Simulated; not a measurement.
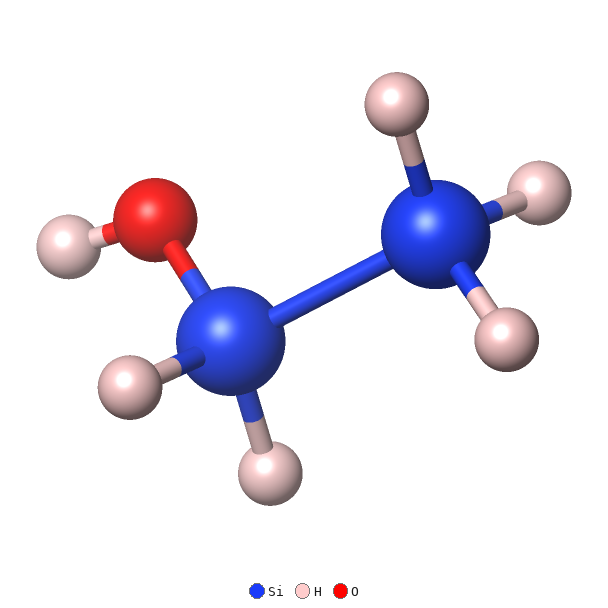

Ball-and-stick drawing of a structure.

Computed geometry: PBE0-D4/def2-TZVP optimisation.

**What is the molecular formula?**

H₆OSi₂, 9 atoms: 6 hydrogen, 1 oxygen and 2 silicon.

**How many bonds of each kind are drawn?**

5 Si–H, 1 Si–Si, 1 O–Si, 1 O–H. Sticks follow a distance rule.

**Which point group does it belong to?**

Cs.

**How many sets of symmetry-equivalent atoms are there?**

7: 1 Si, 1 Si, 2 H, 1 O, 2 H, 1 H, 1 H.

More results for the same structure follow; atom numbers are the same in all pictures, views and colours differ.

**Geometry**

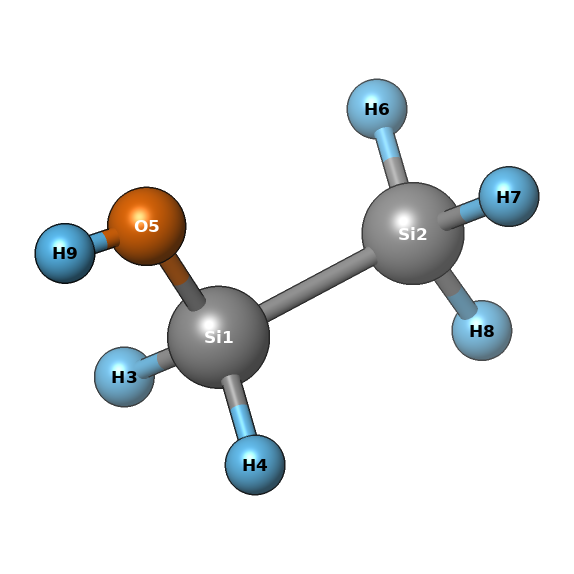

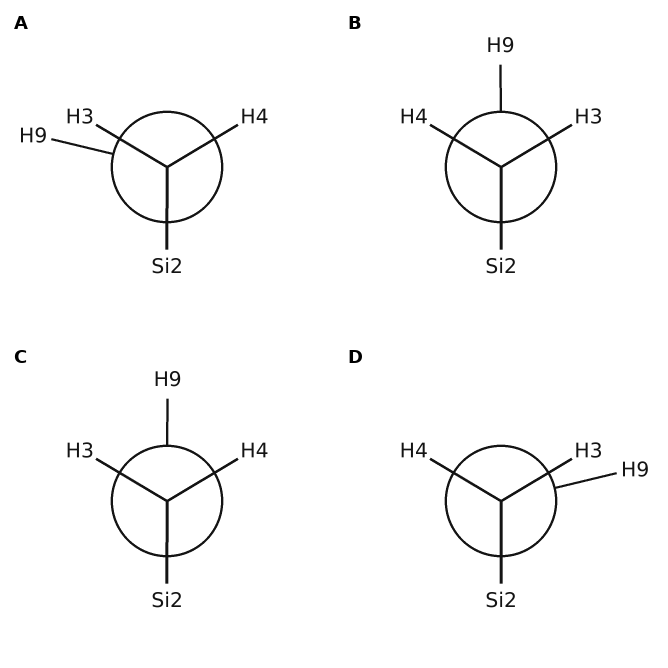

Atoms fade into the background with distance from the viewer. Bonds that would overlap in a projection are set slightly apart.

**Which Newman projection shows the view along Si1–O5, with Si1 in front?**

C. The torsion angle Si2–Si1–O5–H9 is 180°, antiperiplanar (anti).

**Electronic properties**

Properties computed with RKS PBE0-D4/def2-TZVPP.

**Estimate the dispersion correction.**

−13.1 kJ/mol.

**Give the HOMO energy (Kohn–Sham orbital) at this level.**

−8.15 eV.

**Estimate the HOMO–LUMO gap.**

7.75 eV.

**Vibrations**

Harmonic vibrations computed with RKS PBE0-D4/def2-TZVP at a stationary point of the same level.

**How many vibrational modes are there, and where do they lie?**

21 modes: 102, 162, 196, 360, 418, 513, 614, 732, 779, 854, 862, 933, 934, 955, 968, 2183, 2183, 2214, 2225, 2230, 3915 cm⁻¹.

**Charges**

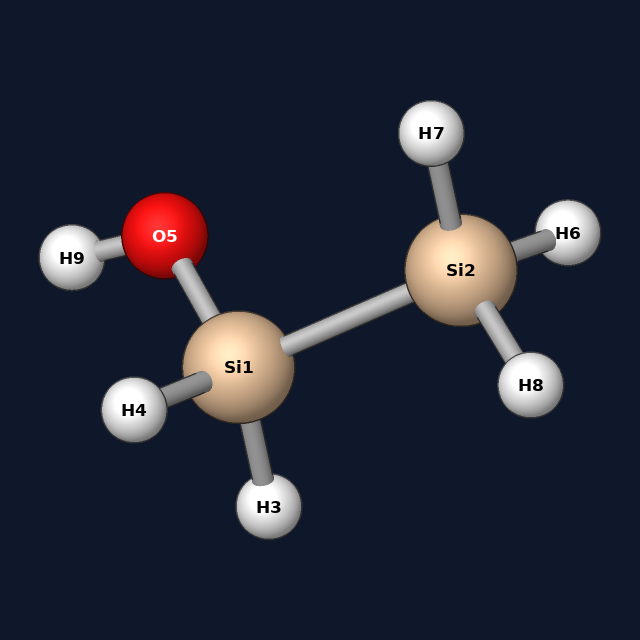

The questions are on Mulliken charges. Properties computed with RKS PBE0-D4/def2-TZVP.

**Which atom carries the highest charge (most positive or least negative)?**

H9 (0.32 e).

**And the lowest?**

O5 (−0.52 e).

Give the Mulliken charges atom by atom.

| atom | value (e) |
| --- | --- |
| Si1 | 0.31 |
| Si2 | 0.02 |
| H3 | −0.04 |
| H4 | −0.04 |
| O5 | −0.52 |
| H6 | −0.01 |
| H7 | −0.01 |
| H8 | −0.01 |
| H9 | 0.32 |

Mulliken values depend strongly on the basis set and can even reverse the polarity of a bond.

Wall times with 9 atoms in the input: PBE0-D4/def2-TZVPP, 1.4 s; PBE0-D4/def2-TZVP relaxation, 10 s; PBE0-D4/def2-TZVP vibrational analysis, 45 s. They ran on 4 threads of Arm Neoverse V1. Launch command: `dft run in.yaml --threads 4 --pin off --events-out ev --progress --plain --max-ram 9574MiB`. The times give a sense of scale, and aren't a controlled comparison. The hosts were shared, so the times are rough. The program was a development build.
